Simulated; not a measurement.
# Geometry relaxation of Si$_{2}$H$_{5}$Cl$_{2}$F

System: Si$_{2}$H$_{5}$Cl$_{2}$F.
Method: RKS BHLYP-D4/def2-SVP.

The input holds or restrains some coordinates. It belongs to a series of runs on one base structure; here: pulled along the bonds that form and break, towards end A. Figures and captions count atoms from 1; the log counts them from 0 in places.

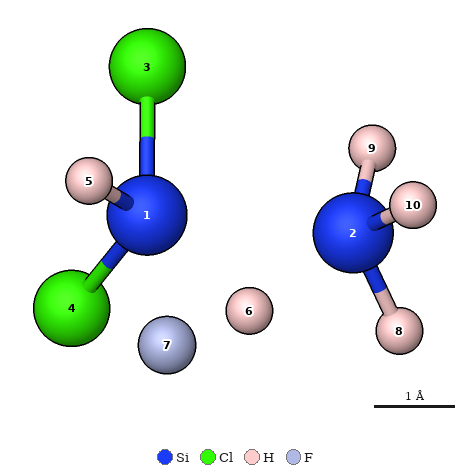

Fig. 1: The input geometry (ball-and-stick view, seen at a tilt; atoms are numbered from 1 in the order of the input). Bond lengths as drawn: Cl–Si 2.01 to 2.10 Å and H–Si 1.45 to 1.47 Å.

The input
```yaml
crystal:
  periodic: [false, false, false]
  atoms:
    - { symbol: Si, position_ang: [-0.3016, 1.1326, -0.2585] }
    - { symbol: Si, position_ang: [0.1952, -1.4012, 0.0293] }
    - { symbol: Cl, position_ang: [-1.5768, 0.7654, -1.8834] }
    - { symbol: Cl, position_ang: [-1.6006, 1.7699, 1.1429] }
    - { symbol: H, position_ang: [0.5407, 2.1057, -0.9194] }
    - { symbol: H, position_ang: [0.9215, 0.1486, 0.7878] }
    - { symbol: F, position_ang: [1.1609, 1.2841, 1.1078] }
    - { symbol: H, position_ang: [0.0472, -2.0278, 1.3488] }
    - { symbol: H, position_ang: [-0.8602, -1.9425, -0.8108] }
    - { symbol: H, position_ang: [1.4737, -1.8347, -0.5447] }
basis:
  gaussian: { orbitals: def2-SVP }
hamiltonian:
  xc: { name: BHLYP }
  dispersion: d4
relax:
  f_tol: 0.15
  max_steps: 25
  restrain:
    - { distance: [0, 6], at: 2.98, k: 30.0 }
    - { distance: [5, 1], at: 2.72, k: 30.0 }
    - { distance: [0, 1], at: 2.22, k: 30.0 }
    - { distance: [5, 6], at: 0.88, k: 30.0 }
```

Run as:
```bash
dft run input.yaml --threads 2 --pin off --max-ram 3072MiB --backend cpu --events-out ev --progress --plain --runs-dir out
```

Log
```
The last accepted step is kept in [file] (removed where the run ends without a failure and the disk answers)
Engine: dft, aarch64-unknown-linux-gnu
Functional definition: BHLYP
  parameter a = 0.5
  exchange = (1 - a)*b88_x + a*exact_x
  correlation = lyp_c
1107 factors; integrals over basis functions are off by at most 3.5e-4 eV
mean field evaluation 1: about -43581.0437 eV, gradient 3.1e1 eV
mean field evaluation 2: about -43580.2664 eV, gradient 4.0e1 eV
mean field evaluation 4: about -43582.9519 eV, gradient 1.4e0 eV
mean field evaluation 8: about -43582.9572 eV, gradient 1.6e-2 eV
mean field -43582.95722510 eV, -1601.6441364332 hartree, gradient 1.3e-5 eV, S^2 0.000000; 0 other end points of the search recorded, 0 dependent functions left out
the calculation of the forces begins
reference -43582.95740625 eV, -1601.6441430903 hartree; 38, 38 occupied and 73, 73 virtual orbitals, 1107 factors
relax step   1: F+E_penalty+E_count = -43583.37024038 eV  Δ(F+E_penalty+E_count) = +0.000e0 eV  max|allowed force component| = 2.635e0 eV/Å  E_restraint = 28.69709252 eV  max|allowed force component, restraints' pulls added| = 3.286e1 eV/Å  Δτ_max = 0.0000 Å  (25 SCF iters, accepted)
  distance Si 0 - F 6 = 2.0071 Å
  distance H 5 - Si 1 = 1.8721 Å
  distance Si 0 - Si 1 = 2.5980 Å
  distance H 5 - F 6 = 1.2038 Å
these checks for a lower state are left out or cut short: starts, cluster_reference, orbital_swaps, neighbouring_geometries, increment
1107 factors; integrals over basis functions are off by at most 4.0e-4 eV
mean field evaluation 16: about -43582.5472 eV, gradient 1.6e1 eV
mean field -43583.53305343 eV, -1601.6652977339 hartree, gradient 2.5e-5 eV, S^2 0.000000; 0 other end points of the search recorded, 0 dependent functions left out
[... from here on the field's lines of each further geometry are left out, up to the last ...]
relax step   2: F+E_penalty+E_count = -43583.94427164 eV  Δ(F+E_penalty+E_count) = -5.740e-1 eV  max|allowed force component| = 3.491e0 eV/Å  E_restraint = 14.34916958 eV  max|allowed force component, restraints' pulls added| = 2.204e1 eV/Å  Δτ_max = 0.1947 Å  (33 SCF iters, accepted)
relax step   3: F+E_penalty+E_count = -43584.17119180 eV  Δ(F+E_penalty+E_count) = -2.269e-1 eV  max|allowed force component| = 3.540e0 eV/Å  E_restraint = 5.42816811 eV  max|allowed force component, restraints' pulls added| = 9.354e0 eV/Å  Δτ_max = 0.1946 Å  (28 SCF iters, accepted)
relax step   4: F+E_penalty+E_count = -43584.60632234 eV  Δ(F+E_penalty+E_count) = -4.351e-1 eV  max|allowed force component| = 2.679e0 eV/Å  E_restraint = 1.07549301 eV  max|allowed force component, restraints' pulls added| = 5.062e0 eV/Å  Δτ_max = 0.1941 Å  (28 SCF iters, accepted)
relax step   5: F+E_penalty+E_count = -43585.13420317 eV  Δ(F+E_penalty+E_count) = -5.279e-1 eV  max|allowed force component| = 1.465e0 eV/Å  E_restraint = 0.06266486 eV  max|allowed force component, restraints' pulls added| = 1.170e0 eV/Å  Δτ_max = 0.1943 Å  (29 SCF iters, accepted)
relax step   6: F+E_penalty+E_count = -43585.17319828 eV  Δ(F+E_penalty+E_count) = -3.900e-2 eV  max|allowed force component| = 2.513e0 eV/Å  E_restraint = 0.09015357 eV  max|allowed force component, restraints' pulls added| = 2.588e0 eV/Å  Δτ_max = 0.1948 Å  (29 SCF iters, accepted)
relax step   7: F+E_penalty+E_count = -43585.37799666 eV  Δ(F+E_penalty+E_count) = -2.048e-1 eV  max|allowed force component| = 1.159e0 eV/Å  E_restraint = 0.08762150 eV  max|allowed force component, restraints' pulls added| = 1.795e0 eV/Å  Δτ_max = 0.1912 Å  (29 SCF iters, accepted)
relax step   8: F+E_penalty+E_count = -43585.47137171 eV  Δ(F+E_penalty+E_count) = -9.338e-2 eV  max|allowed force component| = 1.198e0 eV/Å  E_restraint = 0.03741943 eV  max|allowed force component, restraints' pulls added| = 4.386e-1 eV/Å  Δτ_max = 0.2000 Å  (29 SCF iters, accepted)
relax step   9: F+E_penalty+E_count = -43585.55222440 eV  Δ(F+E_penalty+E_count) = -8.085e-2 eV  max|allowed force component| = 1.394e0 eV/Å  E_restraint = 0.09540974 eV  max|allowed force component, restraints' pulls added| = 3.027e0 eV/Å  Δτ_max = 0.1950 Å  (28 SCF iters, accepted)
relax step  10: F+E_penalty+E_count = -43585.56882473 eV  Δ(F+E_penalty+E_count) = -1.660e-2 eV  max|allowed force component| = 1.323e0 eV/Å  E_restraint = 0.08215238 eV  max|allowed force component, restraints' pulls added| = 2.640e0 eV/Å  Δτ_max = 0.0328 Å  (30 SCF iters, accepted)
relax step  11: F+E_penalty+E_count = -43585.59040074 eV  Δ(F+E_penalty+E_count) = -2.158e-2 eV  max|allowed force component| = 1.137e0 eV/Å  E_restraint = 0.04633041 eV  max|allowed force component, restraints' pulls added| = 1.471e0 eV/Å  Δτ_max = 0.1948 Å  (29 SCF iters, accepted)
relax step  12: F+E_penalty+E_count = -43585.61562583 eV  Δ(F+E_penalty+E_count) = -2.523e-2 eV  max|allowed force component| = 1.067e0 eV/Å  E_restraint = 0.03281144 eV  max|allowed force component, restraints' pulls added| = 3.119e-1 eV/Å  Δτ_max = 0.2000 Å  (28 SCF iters, accepted)
relax step  13: F+E_penalty+E_count = -43585.60995376 eV  Δ(F+E_penalty+E_count) = +5.672e-3 eV  max|allowed force component| = 1.104e0 eV/Å  E_restraint = 0.02925852 eV  max|allowed force component, restraints' pulls added| = 1.480e-1 eV/Å  Δτ_max = 0.1298 Å  (29 SCF iters, rejected (line search))
the calculation of the forces begins
reference -43585.21787489 eV, -1601.7272137806 hartree; 38, 38 occupied and 73, 73 virtual orbitals, 1107 factors
relax step  14: F+E_penalty+E_count = -43585.62462403 eV  Δ(F+E_penalty+E_count) = -8.998e-3 eV  max|allowed force component| = 1.091e0 eV/Å  E_restraint = 0.03107174 eV  max|allowed force component, restraints' pulls added| = 8.078e-2 eV/Å  Δτ_max = 0.0649 Å  (29 SCF iters, accepted)
```

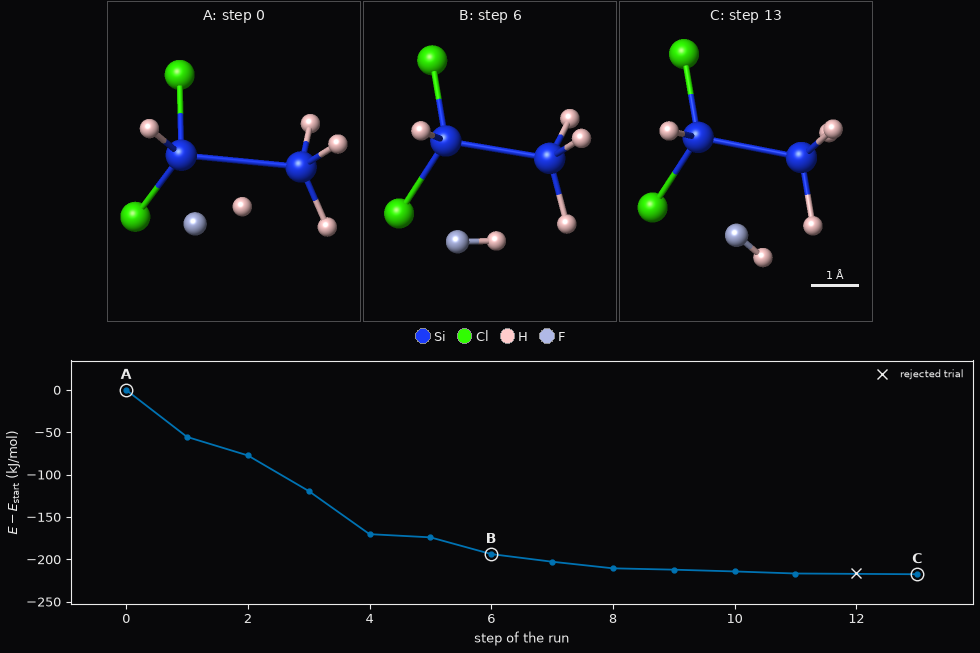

Fig. 2: Frames of the restrained relaxation (ball-and-stick view, seen at a tilt) above the curves, on which the letters mark them (the first geometry is step 0 here and step 1 in the log).

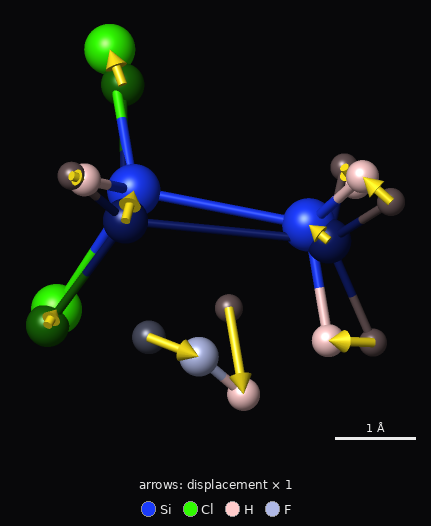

Fig. 3: Start (faint) and end (solid) with the displacements as yellow arrows, at true length (ball-and-stick view, seen at a tilt). The two geometries are laid on each other by the best rigid fit. After 13 geometry steps the energy has fallen by 217.5 kJ/mol. The largest force component goes from 2.6 to 1.1 eV/Å. The line search rejected the trial step at point 12 (counted from 0) and went back. The largest move after the best rigid fit is that of H6, 1.15 Å. Largest moves by element: H 1.15 Å, F 0.74 Å, Si 0.50 Å, Cl 0.49 Å. Among the contacts that change: Si1–Si2 2.598 → 2.257 Å, H6–F7 1.204 → 0.906 Å, Si1–Cl4 2.014 → 2.066 Å, Si1–Cl3 2.098 → 2.070 Å. New bonds form: H6–F7 (1.20 → 0.91 Å). Among the angles that change: Si2–Si1–Cl3 91.8° → 107.5°, Si1–Si2–H9 99.2° → 109.6°, Cl4–Si1–H5 118.7° → 108.3°. (Atoms are counted from 1 in the order of the input.)

```
  distance Si 0 - F 6 = 2.9795 Å
  distance H 5 - Si 1 = 2.7238 Å
  distance Si 0 - Si 1 = 2.2569 Å
  distance H 5 - F 6 = 0.9064 Å
1107 factors; integrals over basis functions are off by at most 4.8e-4 eV
mean field -43585.21769243 eV, -1601.7272070752 hartree, gradient 1.8e-5 eV, S^2 0.000000; 1 other end points of the search recorded, 0 dependent functions left out
the calculation of the forces begins
reference -43585.21787489 eV, -1601.7272137806 hartree; 38, 38 occupied and 73, 73 virtual orbitals, 1107 factors
Total energy: -43585.62480650 eV, -1601.7421682411 hartree
Atom 0 at    -0.628657     0.903412    -0.622225 Å, force    -0.307175     1.013906    -0.215047 eV/Å
Atom 1 at     0.085869    -1.184834    -0.150738 Å, force     0.300626    -1.091247     0.066538 eV/Å
Atom 2 at    -1.820236     0.787962    -2.311147 Å, force     0.003684    -0.010916    -0.003291 eV/Å
Atom 3 at    -1.784596     1.568742     0.956192 Å, force    -0.021015    -0.008766     0.026442 eV/Å
Atom 4 at     0.403114     1.910610    -0.894438 Å, force     0.007803    -0.000950    -0.009071 eV/Å
Atom 5 at     1.380338     0.163751     1.830428 Å, force    -0.182442    -0.469548     0.495089 eV/Å
Atom 6 at     1.650260     0.844415     1.296282 Å, force     0.239135     0.556293    -0.420204 eV/Å
Atom 7 at     0.304984    -1.344590     1.309048 Å, force    -0.002246    -0.009018     0.031969 eV/Å
Atom 8 at    -0.945155    -2.166658    -0.555339 Å, force    -0.006673     0.004747     0.008198 eV/Å
Atom 9 at     1.354079    -1.482709    -0.858262 Å, force    -0.031696     0.015498     0.019377 eV/Å
Dipole moment:     0.289679    -0.341060     0.241465 e Å
```

Trajectory as extended XYZ (Å, eV, eV/Å), 11 of the 14 frames kept, from step=1 to step=14
```
10
Properties=species:S:1:pos:R:3:forces:R:3 step=1 energy=-43583.37024
Si   -0.3016    1.1326   -0.2585    0.2566  -0.0242  -0.4260
Si    0.1952   -1.4012    0.0293    0.0094  -0.1816  -0.1620
Cl   -1.5768    0.7654   -1.8834    0.0271  -0.3304  -0.0373
Cl   -1.6006    1.7699    1.1429   -0.5291   0.1298   0.5970
H     0.5407    2.1057   -0.9194    0.2334   0.0952  -0.1832
H     0.9215    0.1486    0.7878    0.2172   2.6350   0.4843
F     1.1609    1.2841    1.1078   -0.1975  -2.6279  -0.3255
H     0.0472   -2.0278    1.3488    0.0542   0.1279   0.3940
H    -0.8602   -1.9425   -0.8108   -0.4115   0.1210  -0.2365
H     1.4737   -1.8347   -0.5447    0.3403   0.0552  -0.1047
10
Properties=species:S:1:pos:R:3:forces:R:3 step=2 energy=-43583.94427
Si   -0.3770    1.0428   -0.3429    0.7169   0.6196   0.3511
Si    0.1313   -1.4382   -0.0328    1.5962   1.0310   1.3250
Cl   -1.5896    0.7573   -1.9004   -1.2616  -0.4413  -1.5941
Cl   -1.6023    1.7673    1.1428    0.0135  -0.1076   0.1036
H     0.5331    2.0950   -0.9165   -0.2291  -0.7064   0.4516
H     0.9898    0.3153    0.8618    1.4498   3.2873   1.6842
F     1.2753    1.2676    1.2134   -0.5500  -3.4913  -0.8222
H     0.0468   -2.0239    1.3453   -0.0404   0.4029  -0.1789
H    -0.8793   -1.9497   -0.8253   -1.5992  -0.7790  -1.2366
H     1.4717   -1.8333   -0.5456   -0.0960   0.1847  -0.0836
10
Properties=species:S:1:pos:R:3:forces:R:3 step=4 energy=-43584.60632
Si   -0.4968    0.8608   -0.4743    1.2181   2.6478   1.5145
Si    0.0531   -1.4074   -0.1083    1.6604  -0.4408   1.5019
Cl   -1.6935    0.7379   -2.0277   -1.5230  -0.3074  -1.9046
Cl   -1.5838    1.7409    1.1193    0.3794  -0.6824  -0.5644
H     0.4940    2.0142   -0.8800   -0.6357  -1.5325   0.4853
H     1.1882    0.5740    1.0650   -0.7832  -2.6785  -0.9283
F     1.5200    1.2870    1.4393    1.3592   2.5827   1.4427
H     0.0378   -1.9881    1.3085   -0.2439   0.6931  -0.6275
H    -0.9620   -2.0057   -0.8921   -0.9028  -0.6877  -0.7435
H     1.4432   -1.8134   -0.5501   -0.5285   0.4057  -0.1761
10
Properties=species:S:1:pos:R:3:forces:R:3 step=5 energy=-43585.13420
Si   -0.5036    0.8293   -0.4893   -0.7959   1.4100   0.3893
Si    0.0261   -1.3623   -0.1330    0.5523  -1.2017   0.3754
Cl   -1.7514    0.7133   -2.0988   -0.3601  -0.0337  -0.4929
Cl   -1.5749    1.6491    1.1049    0.1985  -0.3766  -0.2992
H     0.4903    1.8290   -0.8450    0.4017  -0.0197  -0.0376
H     1.3200    0.6071    1.2039   -0.2349  -1.4646  -0.2148
F     1.6157    1.3839    1.5206    0.5656   1.3804   0.5211
H    -0.0144   -1.8670    1.2627   -0.1128   0.3115   0.0607
H    -0.9952   -2.0515   -0.9233   -0.1589  -0.2013  -0.1252
H     1.3874   -1.7308   -0.6029   -0.0555   0.1957  -0.1769
10
Properties=species:S:1:pos:R:3:forces:R:3 step=6 energy=-43585.17320
Si   -0.5683    0.8130   -0.5001    0.8329   2.5129  -0.6486
Si    0.0192   -1.3370   -0.1375    0.0646  -1.7377   0.0805
Cl   -1.8071    0.7096   -2.1527   -0.0199   0.0685   0.0293
Cl   -1.6074    1.5857    1.1074   -0.0278  -0.1426  -0.1224
H     0.5835    1.8264   -0.8600   -1.2338  -1.1235   0.3273
H     1.4274    0.5161    1.3385    0.4132   0.9098   0.4479
F     1.6132    1.4142    1.4844   -0.1833  -0.9979  -0.1872
H    -0.0345   -1.7734    1.2981    0.0267   0.2597  -0.2708
H    -1.0131   -2.0888   -0.9305    0.3492   0.0793   0.3111
H     1.3871   -1.6655   -0.6478   -0.2219   0.1716   0.0330
10
Properties=species:S:1:pos:R:3:forces:R:3 step=7 energy=-43585.37800
Si   -0.5783    0.8457   -0.5447   -0.7719   0.7042   0.0124
Si    0.0272   -1.2915   -0.1342    0.0742  -1.1587  -0.0990
Cl   -1.8332    0.7289   -2.1853    0.0006   0.0734  -0.0149
Cl   -1.6392    1.5842    1.0636   -0.0301  -0.0133  -0.0603
H     0.4901    1.7426   -0.8739    0.4623   0.5298  -0.2093
H     1.5069    0.4040    1.4715    0.2038   0.3766   0.2828
F     1.6270    1.3155    1.4460   -0.0874  -0.4841  -0.1076
H    -0.0124   -1.6696    1.2953    0.0548   0.1152   0.1247
H    -0.9733   -2.0771   -0.8879    0.0451  -0.1810   0.0916
H     1.3851   -1.5825   -0.6507    0.0486   0.0379  -0.0203
10
Properties=species:S:1:pos:R:3:forces:R:3 step=9 energy=-43585.55222
Si   -0.6537    0.8884   -0.6045   -0.2087   1.3681  -0.3929
Si    0.0437   -1.2001   -0.1365    0.2497  -1.3767   0.0707
Cl   -1.8942    0.7676   -2.2701    0.0967   0.0188   0.1634
Cl   -1.7428    1.6086    0.9978   -0.0129  -0.0339  -0.0571
H     0.4064    1.8720   -0.9301   -0.2181  -0.1770   0.0420
H     1.5638    0.1449    1.7220    0.2227   1.3277  -0.4833
F     1.6794    0.9718    1.2877   -0.2497  -1.3939   0.5814
H     0.0578   -1.4353    1.3352    0.0391   0.0998  -0.0459
H    -0.8838   -2.1858   -0.7661    0.1552   0.1368   0.1530
H     1.4235   -1.4319   -0.6356   -0.0741   0.0303  -0.0314
10
Properties=species:S:1:pos:R:3:forces:R:3 step=10 energy=-43585.56883
Si   -0.6501    0.8907   -0.6091   -0.2344   1.3137  -0.3774
Si    0.0493   -1.1981   -0.1424    0.2589  -1.3232   0.0975
Cl   -1.8961    0.7680   -2.2693    0.0874   0.0205   0.1436
Cl   -1.7366    1.6095    0.9955   -0.0115  -0.0315  -0.0541
H     0.4069    1.8730   -0.9386   -0.1852  -0.1477   0.0408
H     1.5448    0.1374    1.7372    0.1840   1.0898  -0.3736
F     1.6647    0.9576    1.3017   -0.2087  -1.1449   0.4607
H     0.0834   -1.4150    1.3315    0.0357   0.0747  -0.0412
H    -0.8873   -2.1879   -0.7481    0.1372   0.1228   0.1376
H     1.4210   -1.4351   -0.6585   -0.0632   0.0258  -0.0339
10
Properties=species:S:1:pos:R:3:forces:R:3 step=11 energy=-43585.59040
Si   -0.6386    0.9027   -0.6427   -0.3032   1.0657  -0.1717
Si    0.0703   -1.1837   -0.1542    0.2618  -1.1369   0.2289
Cl   -1.8911    0.7816   -2.2892    0.0463  -0.0004   0.0191
Cl   -1.7301    1.6115    0.9597   -0.0494   0.0012  -0.0240
H     0.4127    1.8800   -0.9655   -0.0423  -0.0287  -0.0004
H     1.5667    0.0583    1.7491   -0.0277   0.3335   0.0412
F     1.5165    0.9180    1.4219    0.0914  -0.2856   0.0050
H     0.2130   -1.3313    1.3259    0.0049  -0.0123  -0.1596
H    -0.9143   -2.1864   -0.6336    0.0783   0.0506   0.0555
H     1.3948   -1.4507   -0.7717   -0.0599   0.0130   0.0060
10
Properties=species:S:1:pos:R:3:forces:R:3 step=13 energy=-43585.60995 accepted=F
Si   -0.6230    0.9204   -0.6112   -0.4394   0.8853  -0.1176
Si    0.0767   -1.1738   -0.1486    0.2306  -1.1044   0.1744
Cl   -1.8134    0.7359   -2.2922   -0.0507   0.0890  -0.0903
Cl   -1.7989    1.5676    0.9691    0.0714  -0.0032  -0.0747
H     0.3883    1.9445   -0.8956    0.0042   0.0011   0.0053
H     1.4263    0.1615    1.8053   -0.2090  -0.5021   0.5768
F     1.7041    0.8155    1.2443    0.2343   0.5623  -0.4717
H     0.1859   -1.3662    1.3191    0.1448   0.0615   0.0714
H    -0.9280   -2.1647   -0.5980    0.0109   0.0594  -0.0845
H     1.3819   -1.4406   -0.7926    0.0030  -0.0489   0.0108
10
Properties=species:S:1:pos:R:3:forces:R:3 step=14 energy=-43585.62462
Si   -0.6287    0.9034   -0.6222   -0.3072   1.0139  -0.2150
Si    0.0859   -1.1848   -0.1507    0.3006  -1.0912   0.0665
Cl   -1.8202    0.7880   -2.3111    0.0037  -0.0109  -0.0033
Cl   -1.7846    1.5687    0.9562   -0.0210  -0.0088   0.0264
H     0.4031    1.9106   -0.8944    0.0078  -0.0009  -0.0091
H     1.3803    0.1638    1.8304   -0.1824  -0.4695   0.4951
F     1.6503    0.8444    1.2963    0.2391   0.5563  -0.4202
H     0.3050   -1.3446    1.3090   -0.0022  -0.0090   0.0320
H    -0.9452   -2.1667   -0.5553   -0.0067   0.0047   0.0082
H     1.3541   -1.4827   -0.8583   -0.0317   0.0155   0.0194
```

Results in brief

```tsv
quantity	value
outcome	converged under the restraints of the input
total energy	−43585.6248 eV
mean-field energy	−43585.2179 eV
largest force (length of the vector) at the end, held atoms and coordinates included	1.134 eV/Å
hardware	2 threads of Arm Neoverse V1, 24 GiB of memory available, shared host
wall time	53 s (CPU time 1.7 min)
peak memory	0.28 GiB
```
